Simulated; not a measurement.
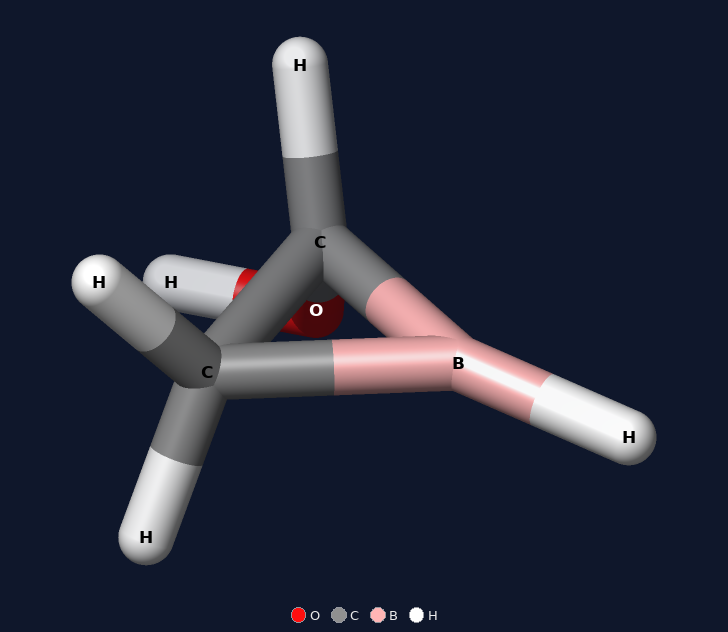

The picture shows the input geometry.

Input file:

```yaml
crystal:
  periodic: [false, false, false]
  atoms:
    - {symbol: O, position_ang: [-0.372936, 0.864324, -1.430612]}
    - {symbol: C, position_ang: [0.128053, 0.597237, -0.154851]}
    - {symbol: B, position_ang: [1.101823, -0.550067, 0.091449]}
    - {symbol: C, position_ang: [-0.310674, -0.630730, 0.663089]}
    - {symbol: H, position_ang: [-1.275294, 1.183615, -1.335334]}
    - {symbol: H, position_ang: [0.243923, 1.472525, 0.489907]}
    - {symbol: H, position_ang: [2.100811, -1.121494, -0.186122]}
    - {symbol: H, position_ang: [-0.899491, -1.400449, 0.159306]}
    - {symbol: H, position_ang: [-0.627717, -0.461161, 1.685970]}
basis:
  gaussian: {orbitals: "6-31G*"}
hamiltonian: {xc: {name: PBE}, dispersion: d3bjatm}
md: {timestep: 1 fs, n_steps: 50, ensemble: nvt_nose_hoover, temperature: 500, initial_velocities: maxwell_boltzmann, seed: 587}
```

Command:

```sh
dft run in.yaml --threads 2 --pin off --events-out ev --progress --plain --max-ram 4352MiB
```

What the program printed (its end):

```
mean field -4869.79107693 eV, -178.9615212143 hartree, gradient 9.5e-6 eV, S^2 0.000000; 1 other end points of the search recorded, 0 dependent functions left out
the calculation of the forces begins
reference -4869.79109853 eV, -178.9615220082 hartree; 15, 15 occupied and 55, 55 virtual orbitals, 830 factors
md step    50: t =    50.00 fs  T =   349.7 K  F+E_penalty+E_count = -4869.92688650 eV  E_kin = 0.316372 eV  conserved = -4869.63836402 eV  (48 SCF iters, 3 dispersion substeps)
Total energy: -4869.92690810 eV, -178.9665129178 hartree
Atom 0 at    -0.440288     0.849248    -1.422591 Å, force    -0.841172     0.811694     0.239442 eV/Å
Atom 1 at     0.177597     0.583563    -0.172326 Å, force     0.231195     0.910064    -0.264910 eV/Å
Atom 2 at     1.158028    -0.595581     0.142383 Å, force    -1.455381     0.781908     0.260901 eV/Å
Atom 3 at    -0.328625    -0.554071     0.631322 Å, force     0.580039    -1.621646     0.069521 eV/Å
Atom 4 at    -1.315927     1.284390    -1.162631 Å, force     1.036719    -0.560738    -0.503748 eV/Å
Atom 5 at     0.385947     1.508553     0.434874 Å, force     0.015794    -0.464891    -0.219118 eV/Å
Atom 6 at     2.146570    -1.203586    -0.027560 Å, force     0.455658    -0.292241    -0.067305 eV/Å
Atom 7 at    -0.671531    -1.371331    -0.072536 Å, force    -0.076162     0.294983     0.312716 eV/Å
Atom 8 at    -0.913010    -0.568113     1.554815 Å, force     0.053309     0.140868     0.172501 eV/Å
Dipole moment:    -0.214251     0.029632     0.303694 e Å
```

Self-consistency was reached.

Timing: the calculation behind this (9 atoms in its input) needed 48 s of wall time on 2 threads of Arm Neoverse V1. The host was shared with other jobs. The program was a development build.
